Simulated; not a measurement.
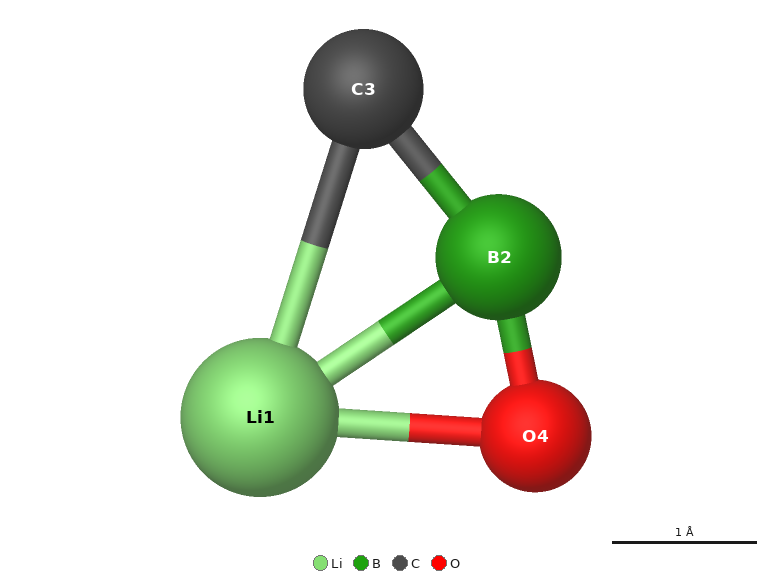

Computed geometry: PBE-D4/def2-SVP optimisation. No frequency run is at hand to confirm it as a minimum.

List the bonds and their lengths.

| bond | length (Å) |
| --- | --- |
| Li1–B2 | 1.998 |
| Li1–C3 | 2.401 |
| Li1–O4 | 1.917 |
| B2–C3 | 1.505 |
| B2–O4 | 1.273 |

The run behind this (4 atoms in its input) took 21 s of wall time on 2 threads of Arm Neoverse V1. The host was shared with other jobs. The program was a development build.
